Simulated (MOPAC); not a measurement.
**PM6-DH+ run of CH2ClI (chloroiodomethane)**

What is the adiabatic ionisation energy of CH2ClI (chloroiodomethane) at PM6-DH+? 

The calculation is run with MOPAC 23.2.5.

14 further runs of the same task are left out: 14 set aside as unsound or not needed.

### Step 1. The molecule

CH2ClI has 5 atoms, charge 0, and is taken as a singlet. SMILES: `ClCI`. All atoms were displaced at random from a relaxed shape. The run starts from this shape.

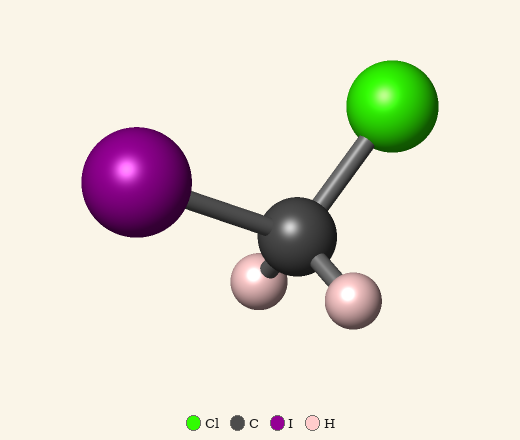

Viewed from a chosen angle; chlorine green, carbon dark grey, iodine purple, hydrogen pink.

### Step 2. A structure relaxation at PM6-DH+

File run.mop:

```
PM6-DH+ CYCLES=300 MULLIK DISP GNORM=0.01 GRADIENTS AUX(PRECISION=9) THREADS=1
CH2ClI

Cl    -1.493758 +1     0.178800 +1     0.870861 +1
C     -0.066743 +1     0.107567 +1    -0.163177 +1
I      1.565731 +1    -1.011267 +1     0.723520 +1
H      0.311445 +1     1.110203 +1    -0.314319 +1
H     -0.320895 +1    -0.391077 +1    -1.089453 +1
```

Command:

```bash
$ mopac run.mop
```

run.out:

```text
MOPAC v23.2.5
PM6-DH+ CALCULATION RESULTS
[...]
 *  GNORM      - EXIT WHEN GRADIENT NORM DROPS BELOW 0.010
[...]
           Empirical Formula: C H2 Cl I  =     5 atoms
      MOLECULAR POINT GROUP   :   Cs
[...]
 CYCLE:     1 TIME:   0.008 TIME LEFT:  2.00D  GRAD.:    25.250 HEAT:  10.39081
[...]
 CYCLE:    22 TIME:   0.008 TIME LEFT:  2.00D  GRAD.:     0.015 HEAT:  10.00381
[...]
     SCF FIELD WAS ACHIEVED
[...]
                              SUM =         10.00381 KCAL/MOL = FINAL HEAT OF FORMATION
          TOTAL ENERGY            =       -652.58805 EV
          ELECTRONIC ENERGY       =      -1429.11962 EV
          CORE-CORE REPULSION     =        776.53157 EV
          COSMO AREA              =        111.57 SQUARE ANGSTROMS
          COSMO VOLUME            =         99.21 CUBIC ANGSTROMS
          GRADIENT NORM           =          0.01450          =       0.00649 PER ATOM
          IONIZATION POTENTIAL    =         10.189592 EV
          HOMO LUMO ENERGIES (EV) =        -10.190 -1.519
          NO. OF FILLED LEVELS    =         10
          MOLECULAR WEIGHT        =        176.3843         POINT GROUP:  Cs
[...]
                             CARTESIAN COORDINATES
   1   Cl       -1.516928163     0.192321812     0.861632447
   2    C       -0.070209175     0.096091827    -0.129371573
   3    I        1.577780342    -1.014059446     0.717605609
   4    H        0.315388655     1.112106511    -0.316247143
   5    H       -0.310659235    -0.402229376    -1.083125519
           Empirical Formula: C H2 Cl I  =     5 atoms
      MOLECULAR POINT GROUP   :   Cs
[...]
              NET ATOMIC CHARGES AND DIPOLE CONTRIBUTIONS
  ATOM NO.   TYPE          CHARGE      No. of ELECS.   s-Pop       p-Pop       d-Pop
    1         Cl          -0.069267        7.0693     1.99002     5.07279     0.00646
    2          C          -0.269903        4.2699     1.11648     3.15342
    3          I          -0.054360        7.0544     1.98262     5.06712     0.00461
    4          H           0.196770        0.8032     0.80323
    5          H           0.196760        0.8032     0.80324
 DIPOLE           X         Y         Z       TOTAL
 POINT-CHG.     0.188     0.747    -1.629     1.802
 HYBRID         0.253    -0.272     0.330     0.497
 SUM            0.441     0.475    -1.299     1.451
[...]
 * JOB ENDED NORMALLY *
[...]
```

Run time: 0.1 s. Hardware: 1 thread of Intel Xeon 6975P-C (Granite Rapids), shared host.

Steps, from the record of the run:

```tsv
step	energy from the first frame kept (eV)	largest force (eV/Å)
0	0.0000	0.8394
1	-0.0135	0.2152
2	-0.0146	0.1262
3	-0.0155	0.0773
4	-0.0159	0.0411
5	-0.0164	0.0392
6	-0.0167	0.0234
7	-0.0168	0.0099
8	-0.0168	0.0033
9	-0.0168	0.0027
10	-0.0168	0.0015
11	-0.0168	0.0010
12	-0.0168	0.0009
13	-0.0168	0.0007
14	-0.0168	0.0005
15	-0.0168	0.0005
16	-0.0168	0.0005
17	-0.0168	0.0005
18	-0.0168	0.0005
19	-0.0168	0.0007
20	-0.0168	0.0005
21	-0.0168	0.0005
```

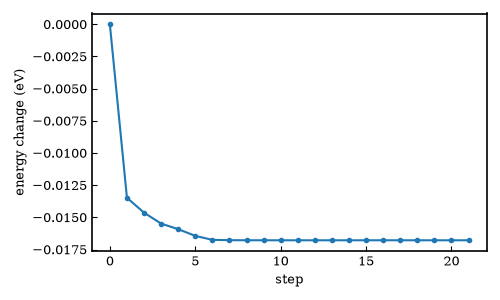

Energy along the run.

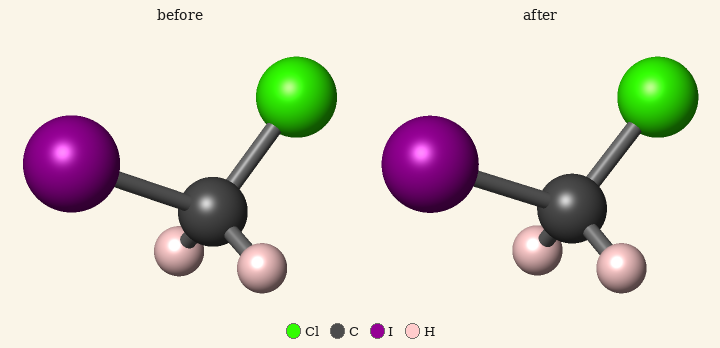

Before and after, at one scale.

After the run. Bond lengths: Cl1–C2 1.756 Å, C2–I3 2.160 Å, C2–H4 1.103 Å, C2–H5 1.103 Å. Angles: Cl1–C2–I3 115.8°, Cl1–C2–H4 109.5°, Cl1–C2–H5 109.5°, I3–C2–H4 105.9°, I3–C2–H5 105.9°, H4–C2–H5 110.2°.

### Step 3. The doublet cation: a geometry optimisation at PM6-DH+

File calc.mop:

```
PM6-DH+ DISP CHARGE=1 CYCLES=300 DOUBLET UHF GNORM=0.05 AUX(PRECISION=6) T=10M THREADS=1
CH2ClI

Cl -1.516928 1 0.192322 1 0.861632 1
C -0.070209 1 0.096092 1 -0.129372 1
I 1.577780 1 -1.014059 1 0.717606 1
H 0.315389 1 1.112107 1 -0.316247 1
H -0.310659 1 -0.402229 1 -1.083126 1
```

Command:

```bash
$ mopac calc.mop
```

calc.out:

```text
MOPAC v23.2.5
PM6-DH+ CALCULATION RESULTS
[...]
 *  GNORM      - EXIT WHEN GRADIENT NORM DROPS BELOW 0.050
[...]
           Empirical Formula: C H2 Cl I  =     5 atoms
      MOLECULAR POINT GROUP   :   Cs
[...]
 CYCLE:     1 TIME:   0.004 TIME LEFT: 10.00M  GRAD.:    56.400 HEAT:  233.0466
[...]
 CYCLE:    17 TIME:   0.004 TIME LEFT: 10.00M  GRAD.:     0.032 HEAT:  229.9322
[...]
     SCF FIELD WAS ACHIEVED
[...]
                              SUM =        229.93217 KCAL/MOL = FINAL HEAT OF FORMATION
          TOTAL ENERGY            =       -643.04978 EV
          ELECTRONIC ENERGY       =      -1414.49203 EV
          CORE-CORE REPULSION     =        771.44225 EV
          COSMO AREA              =        112.17 SQUARE ANGSTROMS
          COSMO VOLUME            =         99.97 CUBIC ANGSTROMS
          GRADIENT NORM           =          0.03198          =       0.01430 PER ATOM
          IONIZATION POTENTIAL    =         15.522593 EV
          ALPHA SOMO LUMO (EV)    =        -15.872 -7.247
          BETA  SOMO LUMO (EV)    =        -15.523 -8.721
          NO. OF ALPHA ELECTRONS  =         10
          NO. OF BETA  ELECTRONS  =          9
          MOLECULAR WEIGHT        =        176.3843         POINT GROUP:  Cs
[...]
                             CARTESIAN COORDINATES
   1   Cl       -1.547127954     0.215050749     0.841910496
   2    C       -0.183856023     0.140025459    -0.122208453
   3    I        1.623969410    -1.034849197     0.720241290
   4    H        0.348241824     1.102987383    -0.276837794
   5    H       -0.290370716    -0.446286416    -1.059869299
           Empirical Formula: C H2 Cl I  =     5 atoms
      MOLECULAR POINT GROUP   :   Cs
[...]
              NET ATOMIC CHARGES AND DIPOLE CONTRIBUTIONS
  ATOM NO.   TYPE          CHARGE      No. of ELECS.   s-Pop       p-Pop       d-Pop
    1         Cl           0.212177        6.7878     1.98940     4.79078     0.00765
    2          C          -0.193633        4.1936     1.17255     3.02108
    3          I           0.526668        6.4733     1.98638     4.48230     0.00465
    4          H           0.227546        0.7725     0.77245
    5          H           0.227241        0.7728     0.77276
 DIPOLE           X         Y         Z       TOTAL
 POINT-CHG.    -1.294     1.494    -1.891     2.735
 HYBRID         0.353    -0.339     0.379     0.619
 SUM           -0.941     1.155    -1.512     2.122
[...]
                    (S**2)  =    0.904949
[...]
 * JOB ENDED NORMALLY *
[...]
```

Wall time 0.1 s (1 thread of Intel Xeon 6975P-C (Granite Rapids), shared host).

Step by step:

```tsv
step	energy from the first frame kept (eV)	largest force (eV/Å)
0	0.0000	2.0560
1	-0.0028	2.2345
2	-0.1091	0.6419
3	-0.1196	0.6456
4	-0.1279	0.1300
5	-0.1297	0.1835
6	-0.1318	0.1479
7	-0.1342	0.0828
8	-0.1347	0.0372
9	-0.1350	0.0307
10	-0.1350	0.0116
11	-0.1350	0.0093
12	-0.1350	0.0043
13	-0.1350	0.0040
14	-0.1351	0.0046
15	-0.1351	0.0014
16	-0.1351	0.0009
```

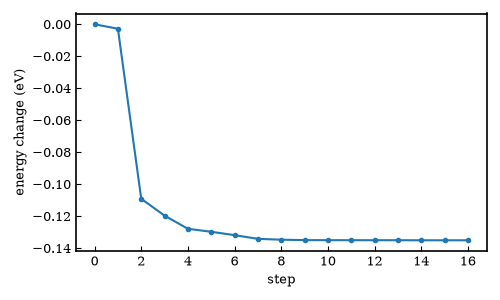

Energy along the run.

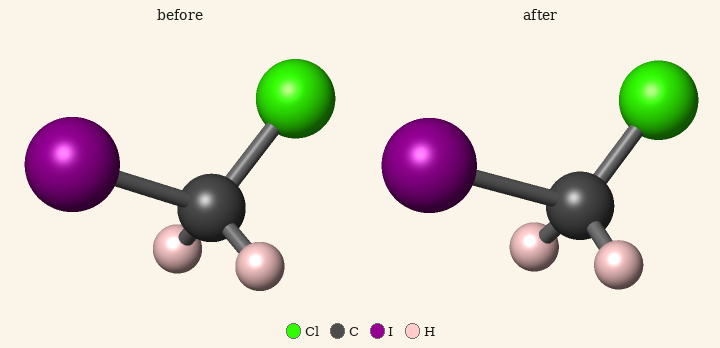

Before and after, at one scale.

After the run. Bond lengths: Cl1–C2 1.671 Å, C2–I3 2.315 Å, C2–H4 1.111 Å, C2–H5 1.111 Å. Angles: Cl1–C2–I3 116.7°, Cl1–C2–H4 115.6°, Cl1–C2–H5 115.6°, I3–C2–H4 96.7°, I3–C2–H5 96.6°, H4–C2–H5 112.7°.

### Step 4. What came out

Level: PM6-DH+.

| quantity | value |
| --- | --- |
| run 1, PM6-DH+: total energy at the end | -23.98217 Eh |
| run 1, PM6-DH+: dipole moment | 1.45 D |
| run 1, PM6-DH+: HOMO energy | -10.19 eV |
| run 1, PM6-DH+: LUMO energy | -1.52 eV |
| run 1, PM6-DH+: HOMO–LUMO gap | 8.67 eV |
| run 1, PM6-DH+: dispersion energy | -0.44 kJ/mol |
| run 1, PM6-DH+: heat of formation | 10.0 kcal/mol |
| doublet cation: total energy at the end | -23.63164 Eh |
| doublet cation: HOMO energy (over α and β) | -15.52 eV |
| doublet cation: LUMO energy (over α and β) | -8.72 eV |
| doublet cation: dispersion energy | -0.57 kJ/mol |
| doublet cation: heat of formation | 229.9 kcal/mol |
| doublet cation: ⟨S²⟩ | 0.905 |
| adiabatic ionisation energy (to the doublet cation, no zero-point term) | 9.537 eV |

The adiabatic ionisation energy (to the doublet cation, no zero-point term) is 9.54 eV (220 kcal/mol). The optimisation (run 1, PM6-DH+) took 21 steps and changed the energy by -0.017 eV. ⟨S²⟩ (doublet cation) is 0.90 where a pure doublet has 0.75: the reference is spin-contaminated. The optimisation (doublet cation) took 16 steps and changed the energy by -0.135 eV.
